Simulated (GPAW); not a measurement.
# V K ELNES/XANES of VPt (P4/mmm) from DFT

Aim: the near-edge shape at the V K edge of VPt (P4/mmm), and what the core hole does to it.

Method: X-ray absorption from dipole matrix elements to empty bands, plane-wave PAW LDA, without spin-orbit coupling, in GPAW 26.7.0.

### 1. The structure

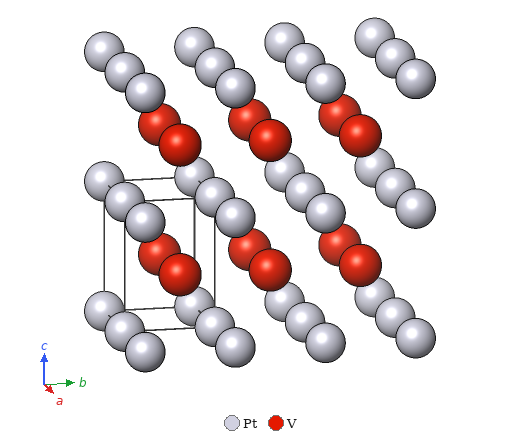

The starting structure, seen slightly off an axis (platinum light grey, vanadium red). 2×3×2 cells are drawn. Some periodic images of atoms are drawn too.

Structure file:

```cif
data_structure
_symmetry_space_group_name_H-M 'P 1'
_symmetry_Int_Tables_number 1
_cell_length_a 2.6941
_cell_length_b 2.6941
_cell_length_c 3.8800
_cell_angle_alpha 90.000
_cell_angle_beta 90.000
_cell_angle_gamma 90.000
_cell_volume 28.16
loop_
_atom_site_label
_atom_site_type_symbol
_atom_site_fract_x
_atom_site_fract_y
_atom_site_fract_z
_atom_site_occupancy
Pt1 Pt 0.00000 0.00000 0.00000 1
V2 V 0.50000 0.50000 0.50000 1
```

### 2. The field without a hole

The ground state comes first: it tells whether the system has a gap, which decides how the excited electron is treated.

Input file scf.py:

```python
import numpy as np
from ase import Atoms
from ase.parallel import parprint, paropen
from gpaw import GPAW, PW, FermiDirac, Mixer, MixerDif, setup_paths
from gpaw.test import gen
setup_paths.insert(0, '.')
gen('V', name='nch1s', xcname='LDA', corehole=(1, 0, 0), write_xml=True)
from gpaw.mpi import world
world.barrier()

atoms = Atoms('PtV',
    cell=[[2.69407684, 0, 0],
     [0, 2.69407684, 0],
     [0, 0, 3.88]],
    scaled_positions=[[0, 0, 0],
     [0.5, 0.5, 0.5]],
    magmoms=[0.0, 2.0],
    pbc=True)
atoms.calc = calc = GPAW(legacy_gpaw=True, mode=PW(430), xc='LDA', setups={1: 'nch1s'},
    kpts={'size': (9, 9, 6), 'gamma': True}, occupations=FermiDirac(0.05),
    charge=0, mixer=MixerDif(0.05, 8, 50), maxiter=150,
    convergence={'density': 0.0001}, txt='scf.txt')
energy = atoms.get_potential_energy() + calc.get_reference_energy()
ef = calc.get_fermi_level()
out = dict(energy=energy, fermi=ef, forces=atoms.get_forces().tolist(), magmoms=atoms.get_magnetic_moments().tolist())
parprint(f'all-electron energy {energy:.4f} eV, Fermi level {ef:.4f} eV')
ev = np.array([[calc.get_eigenvalues(k, s) for k in range(len(calc.get_ibz_k_points()))] for s in range(calc.get_number_of_spins())])
out['homo'], out['lumo'], out['counts'] = ev[ev < ef].max(), ev[ev > ef].min(), sorted(set((ev < ef).sum((0, 2)).tolist()))
out['filled'] = (ev[:, 0] < ef).sum(1).tolist()
import json
with paropen('out.json', 'w') as f:
    json.dump(out, f)
```

Launch:

```bash
$ OMP_NUM_THREADS=1 mpirun -n 4 gpaw python scf.py
```

Numbers of over 12 decimals in the logs are rounded to 6 here.

What it wrote:

```text
Input parameters:
  convergence: {density: 0.0001}
  kpts: {gamma: True,
         size: (9, 9, 6)}
  maxiter: 150
  mixer: {backend: pulay,
          beta: 0.05,
          method: difference,
          nmaxold: 8,
          weight: 50}
  mode: {ecut: 430.0,
         name: pw}
  occupations: {fixmagmom: False,
                name: fermi-dirac,
                width: 0.05}
  setups: {1: nch1s}

Initialize ...

[... PAW data sets ...]

Reference energy: -525864.350703  # eV

Spin-polarized calculation.
Initial magnetic moment: 2.000000

[... convergence settings ...]
Symmetries present (total): 16
  [... symmetry matrices ...]

486 k-points: 9 x 9 x 6 Monkhorst-Pack grid + [0.000000,0.000000,1/12]
60 k-points in the irreducible part of the Brillouin zone
       k-points in crystal coordinates                weights
   0:     0.00000000    0.00000000    0.00000000          1/486
   1:     0.00000000    0.00000000    0.16666667          2/486
   2:     0.00000000    0.00000000    0.33333333          2/486
   3:     0.00000000    0.00000000    0.50000000          1/486
   4:     0.11111111    0.00000000    0.00000000          4/486
   5:     0.11111111    0.00000000    0.16666667          8/486
   6:     0.11111111    0.00000000    0.33333333          8/486
   7:     0.11111111    0.00000000    0.50000000          4/486
   8:     0.11111111    0.11111111    0.00000000          4/486
   9:     0.11111111    0.11111111    0.16666667          8/486
          ...
  59:     0.44444444    0.44444444    0.50000000          4/486

Wave functions: Plane wave expansion
  Cutoff energy: 430.000 eV
  Number of coefficients (min, max): 548, 589
  Pulay-stress correction: 0.000000 eV/Ang^3 (de/decut=0.000000)
  Using FFTW library
  Wavefunction extrapolation:
    Improved wavefunction reuse through dual PAW basis

Occupation numbers: Fermi-Dirac:
  width: 0.0500  # eV

Eigensolver
   Davidson(niter=2)

Densities:
  Coarse grid: 14*14*20 grid
  Fine grid: 28*28*40 grid
  Total Charge: 0.000000

Density mixing:
  Method: difference
  Backend: pulay
  Linear mixing parameter: 0.05
  old densities: 8
  Width of damping distribution: 1.1
  Damping of long wavelength oscillations: 50

[... Hamiltonian set-up ...]
Number of atoms: 2
Number of atomic orbitals: 25
Number of bands in calculation: 23
Number of valence electrons: 29
Bands to converge: occupied

... initialized

Initializing position-dependent things.

Density initialized from atomic densities
Creating initial wave functions:
  23 bands from LCAO basis set

Positions:
   0 Pt     0.000000    0.000000    0.000000    ( 0.0000,  0.0000,  0.0000)
   1 V      1.347038    1.347038    1.940000    ( 0.0000,  0.0000,  2.0000)

Unit cell:
           periodic     x           y           z      points  spacing
  1. axis:    yes    2.694077    0.000000    0.000000    14     0.1924
  2. axis:    yes    0.000000    2.694077    0.000000    14     0.1924
  3. axis:    yes    0.000000    0.000000    3.880000    20     0.1940

  Lengths:   2.694077   2.694077   3.880000
  Angles:   90.000000  90.000000  90.000000

Effective grid spacing dv^(1/3) = 0.1930

iter:   1   -20.879362                   +2.0027
iter:   2   -19.775586   -0.89  -1.22    +1.2047
iter:   3   -19.456866   -1.78  -1.36    -0.0861
iter:   4   -18.674798   -1.35  -1.43    +0.0738
iter:   5   -18.560154   -2.80  -1.85    +0.0428
iter:   6   -18.564069   -4.61  -2.01    +0.0250
iter:   7   -18.519286   -2.85  -1.99    +0.0114
iter:   8   -18.513841   -3.29  -2.46    +0.0049
iter:   9   -18.513742c  -4.43  -2.94    -0.0000
iter:  10   -18.513873c  -5.30  -2.99    -0.0005
iter:  11   -18.514052c  -4.32  -2.95    -0.0005
iter:  12   -18.513646c  -5.06  -3.16    -0.0003
iter:  13   -18.513713c  -5.59  -3.70    -0.0001
iter:  14   -18.513677c  -6.98  -4.00c   -0.0000
iter:  15   -18.513635c  -6.41  -4.10c   +0.0000
iter:  16   -18.513645c  -7.39  -4.41c   +0.0000
iter:  17   -18.513643c  -7.84c -4.63c   +0.0000

Converged after 17 iterations.

Dipole moment: (-0.000000, 0.000000, -0.000000) |e|*Ang

Total magnetic moment: (0.000000, 0.000000, 0.000003)
Local magnetic moments:
   0 Pt ( 0.000000,  0.000000,  0.000000)
   1 V  ( 0.000000,  0.000000,  0.000002)

Energy contributions relative to reference atoms: (reference = -525864.350703)

Kinetic:        -14.170347
Potential:       +9.933493
External:        +0.000000
XC:             -13.883329
Entropy (-ST):   -0.015318
Local:           -0.385800
SIC:             +0.000000
--------------------------
Free energy:    -18.521302
Extrapolated:   -18.513643

Spin contamination: 0.000000 electrons
Showing only first 2 kpts
                      Up                     Down
 Kpt  Band  Eigenvalues  Occupancy  Eigenvalues  Occupancy
  0    12     10.05156    1.00000     10.05156    1.00000
  0    13     10.16082    1.00000     10.16083    1.00000
  0    14     11.42125    0.33132     11.42125    0.33131
  0    15     13.34492    0.00000     13.34492    0.00000

  1    12     10.01767    1.00000     10.01767    1.00000
  1    13     10.07757    1.00000     10.07757    1.00000
  1    14     10.98067    0.99970     10.98067    0.99970
  1    15     12.32692    0.00000     12.32692    0.00000

Fermi level: 11.38613

No gap
No difference between direct/indirect transitions

Forces in eV/Ang:
  0 Pt    0.00000    0.00000    0.00000
  1 V    -0.00000    0.00000    0.00000
Scalar-relativistic atomic LDA calculation for V (Vanadium, Z=23)
Core hole in 1s state (1s occupation: 2.0)
600 radial gridpoints.
|------------------------------------------------|
|------------------------------------------------|
[... the atom generator's iteration count ...]

Energy contributions:
-------------------------
Kinetic:     +955.029371
XC:           -43.122236
Potential:  -1858.849044
-------------------------
Total:       -946.941909

state      eigenvalue         ekin         rmax
-----------------------------------------------
1s^2.0 :  -196.597232   257.919670        0.044
2s^2.0 :   -22.085145    45.302139        0.256
2p^6.0 :   -18.478769    44.150141        0.208
3s^2.0 :    -2.565793     9.552670        0.820
3p^6.0 :    -1.615533     8.189495        0.844
3d^3.0 :    -0.197746     4.508086        0.888
4s^2.0 :    -0.178072     0.959169        2.730
4p^0.0 :    -0.056085     0.492748        3.640
-----------------------------------------------
(units: Bohr and Hartree)

Generating PAW setup
Kinetic energy of the core from tauc = 876.584188
Cutoffs:
rc(s)=2.370
rc(p)=2.420
rc(d)=2.210
rc(vbar)=2.310
rc(comp)=2.240
rc(nct)=2.420

Kinetic energy of the core states: 871.344464
Charge: 0.0
Core electrons: 10.0
Valence electrons: 13.0
Pseudo-core charge: 0.000000
Shape function alpha=1.993
Pseudo-electron charge 4.828295
state    eigenvalue         norm
--------------------------------
3s(2) :    -2.565793     0.236428
4s(2) :    -0.178072     1.003464
3p(6) :    -1.615533     0.171625
4p(0) :    -0.056085     0.989693
3d(3) :    -0.197746     0.439587
*d    :     0.802254
--------------------------------

Diagonalizing with gridspacing h=0.050

state   all-electron     PAW
-------------------------------
3s:      -2.565793    -2.566150
3p:      -1.615533    -1.616425
3d:      -0.197746    -0.198316
*f:                    0.067119
-------------------------------
all-electron energy -525882.8643 eV, Fermi level 11.3861 eV
```

Elapsed: 22 s, on 4 MPI ranks of Arm Neoverse N1, shared host; peak memory 0.21 GiB.

The mesh shows no gap, so the system is treated as a metal and the core electron is put at the Fermi level (neutral cell).

### 3. Spectrum without a core hole, V atom 2

This cheap baseline ignores the attraction of the hole: it shows the absorber's empty states as they are in the ground state. The data set with a hole of occupation 0 only carries the core orbital.

The absorber has 4 V at 2.69 Å and 8 Pt at 2.72 Å (cuboctahedral, site symmetry 4/mmm).

Input file xas.py:

```python
import numpy as np
from ase import Atoms
from ase.parallel import parprint, paropen
from gpaw import GPAW, PW, FermiDirac, Mixer, MixerDif, setup_paths
from gpaw.test import gen
setup_paths.insert(0, '.')
gen('V', name='nch1s', xcname='LDA', corehole=(1, 0, 0), write_xml=True)
from gpaw.mpi import world
world.barrier()

atoms = Atoms('PtV',
    cell=[[2.69407684, 0, 0],
     [0, 2.69407684, 0],
     [0, 0, 3.88]],
    scaled_positions=[[0, 0, 0],
     [0.5, 0.5, 0.5]],
    magmoms=[0.0, 2.0],
    pbc=True)
atoms.calc = calc = GPAW(legacy_gpaw=True, mode=PW(430), xc='LDA', setups={1: 'nch1s'},
    kpts={'size': (12, 12, 9), 'gamma': True}, occupations=FermiDirac(0.1),
    charge=0, mixer=MixerDif(0.05, 8, 50), maxiter=150,
    convergence={'density': 0.0001}, txt='scf.txt')
energy = atoms.get_potential_energy() + calc.get_reference_energy()
ef = calc.get_fermi_level()
out = dict(energy=energy, fermi=ef, forces=atoms.get_forces().tolist(), magmoms=atoms.get_magnetic_moments().tolist())
parprint(f'all-electron energy {energy:.4f} eV, Fermi level {ef:.4f} eV')
ev = np.array([[calc.get_eigenvalues(k, s) for k in range(len(calc.get_ibz_k_points()))] for s in range(calc.get_number_of_spins())])
out['homo'], out['lumo'], out['counts'] = ev[ev < ef].max(), ev[ev > ef].min(), sorted(set((ev < ef).sum((0, 2)).tolist()))
out['filled'] = (ev[:, 0] < ef).sum(1).tolist()

from ase.units import Ha
from gpaw.xas import dipole_matrix_elements
nb = int(calc.get_number_of_electrons() / 2) + 30
top = nb
nscf = calc.fixed_density(kpts={'size': (8, 8, 5), 'gamma': True},
    convergence={'eigenstates': 1.0}, txt='nscf.txt')
nscf.diagonalize_full_hamiltonian(nbands=nb)
cell = atoms.cell.array
ops = [cell.T @ U.T @ np.linalg.inv(cell.T) for U in nscf.wfs.kd.symmetry.op_scc]
E = np.arange(-25, 34, 0.1)
fwhm = np.interp(E, [4, 25], [1.01, 3.5])
Y, X, zero, highest = 0, 0, 1e9, 1e9
for spin in range(nscf.get_number_of_spins()):
    wfs = nscf.wfs
    A = dipole_matrix_elements(wfs.setups[1])
    eps = np.zeros((wfs.kd.nibzkpts, nb))
    d = np.zeros((3, A.shape[1], wfs.kd.nibzkpts, nb), complex)
    for kpt in wfs.kpt_u:
        if kpt.s == spin and 1 in kpt.P_ani:
            eps[kpt.k] = kpt.eps_n * Ha
            d[:, :, kpt.k] = (kpt.weight * wfs.nspins / 2) ** 0.5 * np.inner(A, kpt.P_ani[1])
    world.sum(eps)
    world.sum(d)
    T = np.einsum('amkn,bmkn->abkn', d, d.conj()).real
    T = sum(np.einsum('ai,ijkn,bj->abkn', R, T, R) for R in ops) / len(ops)
    empty = eps > ef
    zero, highest = min(zero, eps[empty].min()), min(highest, eps[:, top - 1].min())
    lines = [(eps, T, empty)] if spin == 0 else lines + [(eps, T, empty)]
for eps, T, empty in lines:
    f = np.einsum('aakn->akn', T).reshape(3, -1)
    x = eps.ravel() - zero
    w = np.interp(x, E, fwhm) / 2.35482
    g = np.exp(-0.5 * ((E[:, None] - x) / w) ** 2) / (w * (2 * np.pi) ** 0.5)
    Y = Y + (f * empty.ravel()) @ g.T
    X = X + (f * ~empty.ravel()) @ g.T
out.update(E=E.round(2).tolist(), xas=Y.tolist(), xes=X.tolist(), zero=zero, valid=highest - zero, nk=len(eps), nb=nb)
for i in range(0, len(E), 10):
    parprint(f'{E[i]:7.2f}', *(f'{v:10.3e}' for v in Y[:, i]))
import json
with paropen('out.json', 'w') as f:
    json.dump(out, f)
```

Launch:

```bash
$ OMP_NUM_THREADS=1 mpirun -n 4 gpaw python xas.py
```

What it wrote:

```text
Input parameters:
  convergence: {density: 0.0001}
  kpts: {gamma: True,
         size: (12, 12, 9)}
  maxiter: 150
  mixer: {backend: pulay,
          beta: 0.05,
          method: difference,
          nmaxold: 8,
          weight: 50}
  mode: {ecut: 430.0,
         name: pw}
  occupations: {fixmagmom: False,
                name: fermi-dirac,
                width: 0.1}
  setups: {1: nch1s}

Initialize ...

[...]
3s:      -2.565793    -2.566150
3p:      -1.615533    -1.616425
3d:      -0.197746    -0.198316
*f:                    0.067119
-------------------------------
all-electron energy -525882.8768 eV, Fermi level 11.3210 eV
 -25.00 3.074e-254 3.074e-254 1.973e-254
 -24.00 1.726e-244 1.726e-244 1.109e-244
 -23.00 6.165e-235 6.165e-235 3.973e-235
 -22.00 1.401e-225 1.401e-225 9.063e-226
[...]
32.00  6.672e-07  6.672e-07  6.054e-07
  33.00  6.275e-07  6.275e-07  5.760e-07
[key lines of the parts left out:]
Converged after 20 iterations.
Dipole moment: (-0.000000, -0.000000, -0.000000) |e|*Ang
Free energy:    -18.551790
Fermi level: 11.32102
```

Wall time 71 s (4 MPI ranks); peak memory 0.28 GiB.

The V K spectrum, V atom 2, no core hole (energy from the lowest empty level; intensity scaled to a mean of 1 over the first 20 eV; polarised curves are means over the symmetry-equivalent atoms):

```tsv
E (eV)	isotropic	ε ⊥ c	ε ∥ c
-2.0	0.00	0.00	0.00
-0.5	0.03	0.04	0.02
1.0	0.50	0.62	0.26
2.5	0.56	0.66	0.38
4.0	0.46	0.42	0.53
5.5	0.58	0.58	0.59
7.0	0.56	0.56	0.56
8.5	0.61	0.73	0.39
10.0	0.96	0.92	1.03
11.5	1.28	1.33	1.18
13.0	1.81	1.76	1.93
14.5	1.87	1.73	2.14
16.0	1.45	1.32	1.69
17.5	1.08	0.98	1.27
19.0	1.27	1.19	1.42
20.5	1.46	1.47	1.44
22.0	1.26	1.32	1.15
23.5	1.00	1.03	0.93
25.0	0.91	0.95	0.83
26.5	0.92	0.97	0.82
28.0	0.91	0.95	0.84
29.5	0.88	0.92	0.82
31.0	0.85	0.89	0.78
```

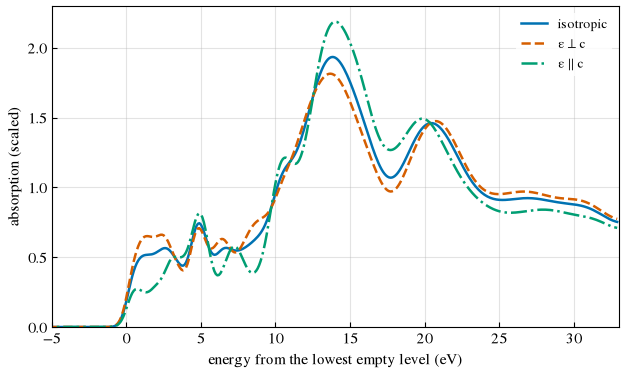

The V K edge, V atom 2, no core hole: main maxima at 4.9, 13.8 and 20.4 eV.

Main maxima below 30 eV (height): 2.6 eV (0.57), 4.9 eV (0.74), 13.8 eV (1.93) and 20.4 eV (1.46). A K edge sees empty p states. The weak features of the first eV are p character mixed into the empty d bands; the main 4p edge lies above them.

The same matrix elements for filled bands give the V K emission of V atom 2 (ground-state approximation; energy from the lowest empty level, largest value 1):

```tsv
E (eV)	emission
-24.0	0.00
-22.5	0.00
-21.0	0.00
-19.5	0.00
-18.0	0.00
-16.5	0.00
-15.0	0.00
-13.5	0.00
-12.0	0.00
-10.5	0.00
-9.0	0.02
-7.5	0.20
-6.0	0.51
-4.5	0.93
-3.0	0.42
-1.5	0.62
0.0	0.28
1.5	0.00
3.0	0.00
```

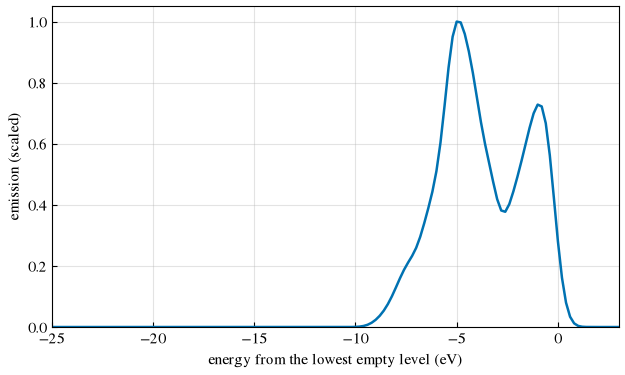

X-ray emission from the filled bands.

Emission maxima: -5.0 eV (1.00) and -1.0 eV (0.73).

### 4. Supercell without a hole, the energy reference

The photon energy needs a difference of total energies, so the cell and mesh of the coming hole run are first run without a hole.

scf.py, as its differences from that of step 2:

```diff
@@ -10,12 +10,26 @@
 
-atoms = Atoms('PtV',
-    cell=[[2.69407684, 0, 0],
-     [0, 2.69407684, 0],
-     [0, 0, 3.88]],
+atoms = Atoms('Pt8V8',
+    cell=[[5.38815367, 0, 3.88],
+     [0, 5.38815367, 3.88],
+     [-5.38815367, 0, 3.88]],
     scaled_positions=[[0, 0, 0],
-     [0.5, 0.5, 0.5]],
-    magmoms=[0.0, 2.0],
+     [0.5, 0, 0.5],
+     [0.25, 0, 0.75],
+     [0.25, 0.5, 0.25],
+     [0.75, 0, 0.25],
+     [0, 0.5, 0.5],
+     [0.75, 0.5, 0.75],
+     [0.5, 0.5, 0],
+     [0.25, 0.25, 0],
+     [0.75, 0.25, 0.5],
+     [0.5, 0.25, 0.75],
+     [0.5, 0.75, 0.25],
+     [0, 0.25, 0.25],
+     [0.25, 0.75, 0.5],
+     [0, 0.75, 0.75],
+     [0.75, 0.75, 0]],
+    magmoms=[0.0, 0.0, 0.0, 0.0, 0.0, 0.0, 0.0, 0.0, 2.0, 2.0, 2.0, 2.0, 2.0, 2.0, 2.0, 2.0],
     pbc=True)
-atoms.calc = calc = GPAW(legacy_gpaw=True, mode=PW(430), xc='LDA', setups={1: 'nch1s'},
-    kpts={'size': (9, 9, 6), 'gamma': True}, occupations=FermiDirac(0.05),
+atoms.calc = calc = GPAW(legacy_gpaw=True, mode=PW(430), xc='LDA', setups={8: 'nch1s'},
+    kpts={'size': (4, 4, 4), 'gamma': True}, occupations=FermiDirac(0.1),
     charge=0, mixer=MixerDif(0.05, 8, 50), maxiter=150,
```

Launch:

```bash
$ OMP_NUM_THREADS=1 mpirun -n 4 gpaw python scf.py
```

What it wrote:

```text
Input parameters:
  convergence: {density: 0.0001}
  kpts: {gamma: True,
         size: (4, 4, 4)}
  maxiter: 150
  mixer: {backend: pulay,
          beta: 0.05,
          method: difference,
          nmaxold: 8,
          weight: 50}
  mode: {ecut: 430.0,
         name: pw}
  occupations: {fixmagmom: False,
                name: fermi-dirac,
                width: 0.1}
  setups: {8: nch1s}

Initialize ...

[...]
4s(2) :    -0.178072     1.003464
3p(6) :    -1.615533     0.171625
4p(0) :    -0.056085     0.989693
3d(3) :    -0.197746     0.439587
*d    :     0.802254
--------------------------------

Diagonalizing with gridspacing h=0.050

state   all-electron     PAW
-------------------------------
3s:      -2.565793    -2.566150
3p:      -1.615533    -1.616425
3d:      -0.197746    -0.198316
*f:                    0.067119
-------------------------------
all-electron energy -4207063.0337 eV, Fermi level 11.3345 eV
[key lines of the parts left out:]
Converged after 22 iterations.
Dipole moment: (0.000015, 0.000085, 0.000072) |e|*Ang
Free energy:   -148.428564
Fermi level: 11.33447
```

The job ended after 12 min (4 MPI ranks; peak memory 0.82 GiB).

Reference energy: -4207063.034 eV with the cores included.

[end of part 1 of 2]

[Banner, clock and machine lines of the logs are left out without a mark of their own.]

[Logs are printed without paths, hosts, clocks, repeated set-up lines and the standing remarks that a program may print on its own settings, such as how far it seeks lower states.]

[Hosts, paths, dates, database ids (printed as entryN), source tags and the programs' standing remarks are cut or masked in the printed files.]

[Lists of maxima count a maximum above −3 eV only where it reaches 4 % of the highest in the window and stands out from its surroundings by 2 % of it (1.5 % where it reaches 55 %); shoulders and weaker maxima are passed over, and of the rest the first, up to two pre-edge ones and the few strongest are named.]
